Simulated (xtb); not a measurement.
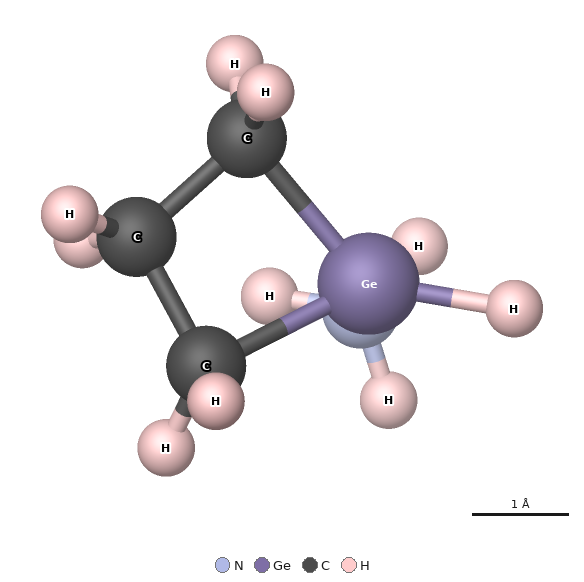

**Figure 1.** The input geometry (ball-and-stick view, seen at a tilt). Sticks mark near contacts. Bond lengths as drawn: C–C 1.55 Å, C–Ge 2.00 Å, C–H 1.09 Å, Ge–H 1.54 Å, Ge–N 2.12 Å and H–N 1.02 Å.

## Energy and gradient calculation, with input and output: C3H10GeN (charge +1)

- system: C3H10GeN, charge +1
- method: GFN1-xTB (xtb 6.7.1)

A bond length was changed on purpose from its optimised value.

Input file (struc.tmol)
```
$coord
     -2.093963944723     -4.208514565848      0.953763672360  n
      0.542940992318     -1.252623858969      1.547799079636  ge
      1.999844245360     -0.674953479933     -1.900837714239  c
     -0.197831648535      1.171951450709     -2.444908762780  c
     -1.247215462801      1.804877421630      0.207680901096  c
     -1.227770180978     -5.932209353164      0.953064473694  h
     -2.986613874213     -3.997526644033     -0.742511188888  h
     -3.444324438858     -4.229925162840      2.331676373392  h
      1.439389271318     -2.270430349693      4.131149178306  h
      3.808708989113      0.294249254865     -1.784222715088  h
      2.188722371516     -2.237794779521     -3.219583090309  h
      0.432845548298      2.849744790458     -3.447219499281  h
     -1.640486366597      0.265619904077     -3.599002301611  h
     -0.018084679013      4.392479404080      1.348943199542  h
     -3.291804643340      1.950178463353      0.338563332488  h
$end
```

File .CHRG
```
1
```

File .UHF
```
0
```

Machine: 1 thread of Intel Xeon @ 2.50GHz (Skylake/Cascade Lake), 16 GiB of memory available, shared host.

Run as:
```bash
xtb struc.tmol --gfn 1 --json --grad > struc.out
```

The program's output
```
* xtb version 6.7.1
   ID    Z sym.   atoms
    1    7 n      1
    2   32 ge     2
    3    6 c      3-5
    4    1 h      6-15

           -------------------------------------------------
          |                Calculation Setup                |
           -------------------------------------------------

          program call               : xtb struc.tmol --gfn 1 --json --grad
          coordinate file            : struc.tmol
          omp threads                :                     1

molecular fragmentation (1/2 indicates fragments):
111111112111221
# atoms in fragment 1/2:    12     3
 fragment masses (1/2) :      129.72        3.02
CMA distance (Bohr)    :   1.836
constraining FC (au)   :  0.0500

           -------------------------------------------------
          |                 G F N 1 - x T B                 |
           -------------------------------------------------

      * Hamiltonian:
        H0-scaling (s, p, d)           1.850000    2.250000    2.000000
        zeta-weighting                 0.000000
      * Dispersion:
        s8                             2.400000
        a1                             0.630000
        a2                             5.000000
        s9                             0.000000
      * Repulsion:
        kExp                           1.500000
        rExp                           1.000000
      * Coulomb:
        alpha                          2.000000
        third order                    atomic
        anisotropic                    false
      * Halogen bond correction:
        rad-scale                      1.300000
        damping                        0.440000

          ...................................................
          :                      SETUP                      :
          :.................................................:
          :  # basis functions                  46          :
          :  # atomic orbitals                  45          :
          :  # shells                           31          :
          :  # electrons                        30          :
          :  # halogen bonds                     0          :
          :  max. iterations                   250          :
          :  Hamiltonian                  GFN1-xTB          :
          :  restarted?                      false          :
          :  GBSA solvation                  false          :
          :  PC potential                    false          :
          :  electronic temp.          300.0000000     K    :
          :  accuracy                    1.0000000          :
          :  -> integral cutoff          0.2500000E+02      :
          :  -> integral neglect         0.1000000E-07      :
          :  -> SCF convergence          0.1000000E-05 Eh   :
          :  -> wf. convergence          0.2000000E-04 e    :
          :  Broyden damping             0.4000000          :
          :  net charge                          1          :
          :  unpaired electrons                  0          :
          ...................................................

 iter      E             dE          RMSdq      gap      omega  full diag
   1    -16.1969631 -0.161970E+02  0.659E+00    4.98       0.0  T
   2    -16.2415867 -0.446235E-01  0.400E+00    4.86       1.0  T
   3    -16.1806017  0.609849E-01  0.144E+00    5.03       1.0  T
   4    -16.1700688  0.105330E-01  0.126E+00    4.62       1.0  T
   5    -16.2459704 -0.759017E-01  0.172E-01    4.93       1.0  T
   6    -16.2469793 -0.100884E-02  0.456E-02    4.92       1.0  T
   7    -16.2470090 -0.297006E-04  0.137E-02    4.92       1.9  T
   8    -16.2470069  0.209053E-05  0.874E-03    4.92       3.0  T
   9    -16.2470092 -0.228229E-05  0.310E-03    4.92       8.3  T
  10    -16.2470094 -0.279314E-06  0.732E-04    4.92      35.3  T
  11    -16.2470095 -0.152697E-07  0.390E-05    4.92     661.9  T
  12    -16.2470095 -0.282192E-10  0.146E-05    4.92    1768.1  T

   *** convergence criteria satisfied after 12 iterations ***

         #    Occupation            Energy/Eh            Energy/eV
      -------------------------------------------------------------
         1        2.0000           -0.9856510             -26.8209
       ...           ...                  ...                  ...
         9        2.0000           -0.6984464             -19.0057
        10        2.0000           -0.6749583             -18.3666
        11        2.0000           -0.6644538             -18.0807
        12        2.0000           -0.6564694             -17.8634
        13        2.0000           -0.6270759             -17.0636
        14        2.0000           -0.6115882             -16.6422
        15        2.0000           -0.5950175             -16.1913 (HOMO)
        16                         -0.4141644             -11.2700 (LUMO)
        17                         -0.3963340             -10.7848
        18                         -0.3827538             -10.4153
        19                         -0.3710771             -10.0975
        20                         -0.3528941              -9.6027
       ...                                ...                  ...
        45                          0.4783819              13.0174
      -------------------------------------------------------------
                  HL-Gap            0.1808532 Eh            4.9213 eV
             Fermi-level           -0.5045910 Eh          -13.7306 eV

 SCC (total)                   0 d,  0 h,  0 min,  0.019 sec
 SCC setup                      ...        0 min,  0.000 sec (  0.627%)
 Dispersion                     ...        0 min,  0.000 sec (  0.361%)
 classical contributions        ...        0 min,  0.000 sec (  0.182%)
 integral evaluation            ...        0 min,  0.004 sec ( 22.020%)
 iterations                     ...        0 min,  0.006 sec ( 29.613%)
 molecular gradient             ...        0 min,  0.009 sec ( 46.207%)
 printout                       ...        0 min,  0.000 sec (  0.905%)

         :::::::::::::::::::::::::::::::::::::::::::::::::::::
         ::                     SUMMARY                     ::
         :::::::::::::::::::::::::::::::::::::::::::::::::::::
         :: total energy             -16.077258735203 Eh    ::
         :: gradient norm              0.101758410003 Eh/a0 ::
         :: HOMO-LUMO gap              4.921265493963 eV    ::
         ::.................................................::
         :: SCC energy               -16.247009464169 Eh    ::
         :: -> electrostatic           0.108598380574 Eh    ::
         :: repulsion energy           0.175485828569 Eh    ::
         :: dispersion energy         -0.005735099604 Eh    ::
         :: halogen bond corr.         0.000000000000 Eh    ::
         :: add. restraining           0.000000000000 Eh    ::
         :: total charge               1.000000000000 e     ::
         :::::::::::::::::::::::::::::::::::::::::::::::::::::

           -------------------------------------------------
          |                Property Printout                |
           -------------------------------------------------

    * Orbital Energies and Occupations

         #    Occupation            Energy/Eh            Energy/eV
      -------------------------------------------------------------
         1        2.0000           -0.9856510             -26.8209
       ...           ...                  ...                  ...
         3        2.0000           -0.7951575             -21.6373
         4        2.0000           -0.7781752             -21.1752
         5        2.0000           -0.7726363             -21.0245
         6        2.0000           -0.7715035             -20.9937
         7        2.0000           -0.7423805             -20.2012
         8        2.0000           -0.7172229             -19.5166
         9        2.0000           -0.6984464             -19.0057
        10        2.0000           -0.6749583             -18.3666
        11        2.0000           -0.6644538             -18.0807
        12        2.0000           -0.6564694             -17.8634
        13        2.0000           -0.6270759             -17.0636
        14        2.0000           -0.6115882             -16.6422
        15        2.0000           -0.5950175             -16.1913 (HOMO)
        16                         -0.4141644             -11.2700 (LUMO)
        17                         -0.3963340             -10.7848
        18                         -0.3827538             -10.4153
        19                         -0.3710771             -10.0975
        20                         -0.3528941              -9.6027
        21                         -0.3484188              -9.4810
        22                         -0.3367044              -9.1622
        23                         -0.2983316              -8.1180
        24                         -0.2760862              -7.5127
        25                         -0.2518867              -6.8542
        26                         -0.2452471              -6.6735
       ...                                ...                  ...
        45                          0.4783819              13.0174
      -------------------------------------------------------------
                  HL-Gap            0.1808532 Eh            4.9213 eV
             Fermi-level           -0.5045910 Eh          -13.7306 eV

  Mulliken/CM5 charges         n(s)   n(p)   n(d)
     1n    -0.40666 -0.97976   1.505  3.901  0.000
     2ge    0.40814  0.33397   1.518  1.707  0.367
     3c    -0.11105 -0.20406   1.083  3.028  0.000
     4c    -0.03657 -0.13945   1.033  3.004  0.000
     5c    -0.07370 -0.13142   1.150  2.924  0.000
     6h     0.25678  0.43922   0.743  0.000  0.000
     7h     0.25076  0.43400   0.749  0.000  0.000
     8h     0.25603  0.43842   0.744  0.000  0.000
     9h     0.02426  0.08514   0.976  0.000  0.000
    10h     0.08159  0.13745   0.918  0.000  0.000
    11h     0.07512  0.12998   0.925  0.000  0.000
    12h     0.07161  0.12650   0.928  0.000  0.000
    13h     0.05304  0.10919   0.947  0.000  0.000
    14h     0.07740  0.09271   0.923  0.000  0.000
    15h     0.07326  0.12809   0.927  0.000  0.000

Wiberg/Mayer (AO) data.
largest (>0.10) Wiberg bond orders for each atom

 ---------------------------------------------------------------------------
     #   Z sym  total        # sym  WBO       # sym  WBO       # sym  WBO
 ---------------------------------------------------------------------------
     1   7 n    3.342 --     7 h    0.923     6 h    0.922     8 h    0.922
                             2 ge   0.506
     2  32 ge   3.678 --     5 c    1.046     3 c    0.964     9 h    0.834
                             1 n    0.506    14 h    0.121
     3   6 c    3.991 --     4 c    0.998     2 ge   0.964    10 h    0.940
                            11 h    0.938
     4   6 c    3.993 --     5 c    1.001     3 c    0.998    12 h    0.969
                            13 h    0.965
     5   6 c    3.965 --     2 ge   1.046     4 c    1.001    15 h    0.945
                            14 h    0.825
     6   1 h    0.936 --     1 n    0.922
     7   1 h    0.940 --     1 n    0.923
     8   1 h    0.936 --     1 n    0.922
     9   1 h    1.002 --     2 ge   0.834
    10   1 h    0.996 --     3 c    0.940
    11   1 h    0.996 --     3 c    0.938
    12   1 h    1.005 --     4 c    0.969
    13   1 h    1.002 --     4 c    0.965
    14   1 h    0.990 --     5 c    0.825     2 ge   0.121
    15   1 h    1.004 --     5 c    0.945
 ---------------------------------------------------------------------------

Topologies differ in total number of bonds
Writing topology from bond orders to xtbtopo.mol

 dipole moment from electron density (au)
     X       Y       Z
  -1.2043  -2.8064   0.5261  total (Debye):    7.877

           -------------------------------------------------
          | TOTAL ENERGY              -16.077258735203 Eh   |
          | GRADIENT NORM               0.101758410003 Eh/α |
          | HOMO-LUMO GAP               4.921265493963 eV   |
           -------------------------------------------------

------------------------------------------------------------------------
------------------------------------------------------------------------
 total:
 *  cpu-time:     0 d,  0 h,  0 min,  0.029 sec
 * ratio c/w:     0.998 speedup
 SCF:
 *  cpu-time:     0 d,  0 h,  0 min,  0.019 sec
 * ratio c/w:     0.997 speedup
```

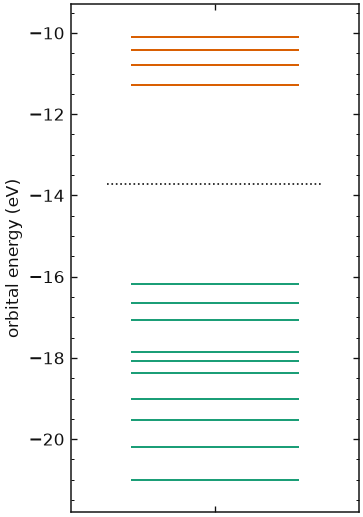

**Figure 2.** Orbital energies near the frontier; the dotted line parts filled from empty levels, and levels within 0.02 eV of each other stand side by side. Highest filled −16.19 eV, lowest empty −11.27 eV, 4.92 eV apart.

Key numbers

| quantity | value |
| --- | --- |
| outcome | converged |
| electrons treated | 30 |
| total energy | −16.077259 hartree |
| dispersion energy | −0.005735 hartree |
| basis functions | 46 |
| largest force | 4.007 eV/Å |
| HOMO | −16.19 eV |
| LUMO | −11.27 eV |
| peak memory | 0.07 GiB |
